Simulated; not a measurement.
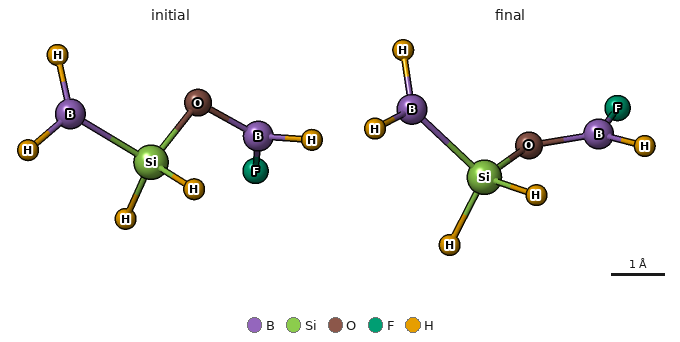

The structure of B2SiH5OF (coarse preliminary run) before (left) and after (right) a relaxation, at one scale.

The picture is a ball-and-stick view, seen at a tilt.

The start comes from a force field.

Computed with RKS PBE-D4/def2-SVP.

Input file:
```yaml
crystal:
  periodic: [false, false, false]
  atoms:
    - {symbol: B, position_ang: [-0.179600, 1.221300, 1.769100]}
    - {symbol: Si, position_ang: [-0.455200, 0.221500, 0.136200]}
    - {symbol: O, position_ang: [0.996600, -0.567500, -0.246200]}
    - {symbol: B, position_ang: [0.847100, -1.315800, -1.460000]}
    - {symbol: F, position_ang: [1.064300, -0.746900, -2.762700]}
    - {symbol: H, position_ang: [-1.133600, 1.907600, 2.184400]}
    - {symbol: H, position_ang: [0.839900, 1.276900, 2.318700]}
    - {symbol: H, position_ang: [-1.479400, -0.749400, 0.348800]}
    - {symbol: H, position_ang: [-0.825300, 1.148100, -0.917300]}
    - {symbol: H, position_ang: [0.408200, -2.446900, -1.368000]}
basis:
  gaussian: {orbitals: def2-SVP}
hamiltonian: {xc: pbe, dispersion: d4}
relax: {f_tol: 0.03, max_steps: 200}
```

Run as
```bash
dft run in.yaml --threads 4 --pin off --events-out ev --progress --plain --max-ram 10444MiB
```

> Describe what moved and what it gained.

The atom that moves furthest after the best rigid fit is F5 (1.26 Å). Largest moves by element: F 1.26 Å, O 0.94 Å, H 0.72 Å, Si 0.31 Å, B 0.10 Å. Among the contacts that change: B4–F5 1.438 → 1.336 Å, Si2–H8 1.427 → 1.512 Å, O3–B4 1.434 → 1.352 Å, B1–Si2 1.934 → 2.006 Å. Among the angles between lasting bonds that change: Si2–O3–B4 110.1° → 132.3°, O3–B4–H10 117.3° → 123.4°, B1–Si2–O3 108.0° → 113.0°. Among other motions, groups turn about O3–B4 by about 90°, Si2–O3 by about 60°. Over 11 accepted moves (12 points after the start) the energy falls by 0.895 eV. The largest force component goes from 3.1 to 0.023 eV/Å. The line search rejected the trial step at point 9 of the run, counted from 0.

Time and hardware: a run of the calculation behind this (10 atoms in its input) needed 23 s on 4 threads of Arm Neoverse N1. The host was shared, so the time is rough. The program was a development build.
